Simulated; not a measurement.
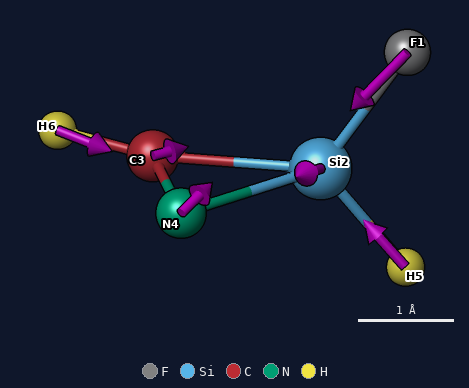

This is a relaxation of CH2FNSi. The starting structure is drawn; purple arrows show the displacements, 20 times their true length. The two geometries are superimposed by the best rigid fit.

A ball-and-stick model, seen at a tilt.

The start comes from PBE-D4/def2-SVP.

The calculation used an electronic-structure code, RKS PBE0-D4/def2-TZVP. Settings: force threshold 0.005 eV/Å; at most 150 steps.

**Describe the change and its energy.**

Over 5 accepted moves (6 points after the start) the energy falls by 1.90 kcal/mol. Largest force component: 1.4 eV/Å at the start, 0.003 eV/Å at the end. The line search rejected the trial step at point 4 of the run, counted from 0. F1 moves most after the best rigid fit: 0.047 Å. Largest moves by element: F 0.047 Å, H 0.034 Å, Si 0.030 Å, N 0.028 Å, C 0.022 Å. Near-neighbour distances that change, for instance: Si2–N4 1.808 → 1.756 Å, F1–Si2 1.632 → 1.587 Å, Si2–C3 1.781 → 1.754 Å, C3–H6 1.112 → 1.091 Å. Bond angles that change, for instance: Si2–C3–H6 161.3° → 163.6°. The run took 20 s on 2 threads of Arm Neoverse V1 (shared host).
